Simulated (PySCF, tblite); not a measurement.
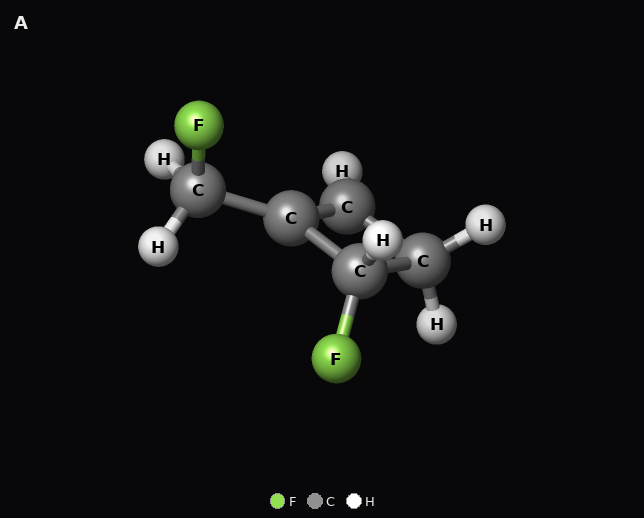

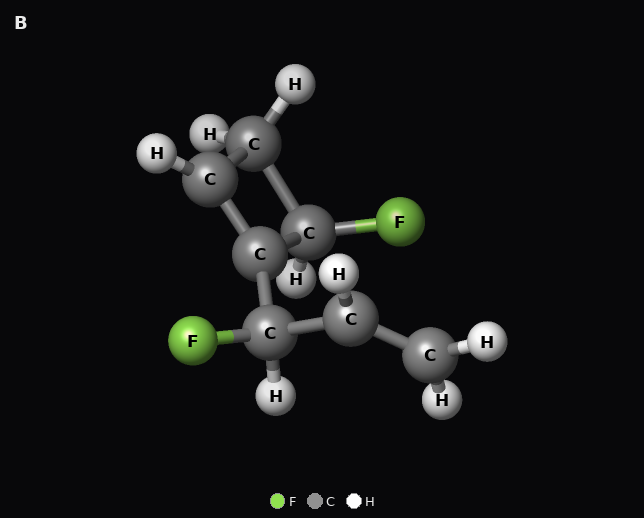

Two related species, optimised with GFN2-xTB; properties computed with PySCF 2.14.0. Both: charge 0, singlet.

### Identify both.

A is C5H6F2 (FCC1=CC[C@@H]1F), B is C7H8F2 (C=C[C@@H](F)C1=CC[C@H]1F).

Compare them. With PBE0/pcSseg-1: dipole moment (D), HOMO–LUMO gap (eV), HOMO energy (Kohn–Sham orbital) (eV). With ωB97X-D/def2-SVPD: lowest vertical singlet excitation (eV), mean static polarisability (bohr³).

| quantity | A | B |
| --- | --- | --- |
| dipole moment (D) | 2.12 | 0.98 |
| HOMO–LUMO gap (eV) | 7.44 | 6.98 |
| HOMO energy (Kohn–Sham orbital) (eV) | −7.95 | −7.54 |
| lowest vertical singlet excitation (eV) | 6.84 | 6.58 |
| mean static polarisability (bohr³) | 58.2 | 81.3 |

Each is one conformer, and GFN2-xTB frequency runs at these geometries show minima.
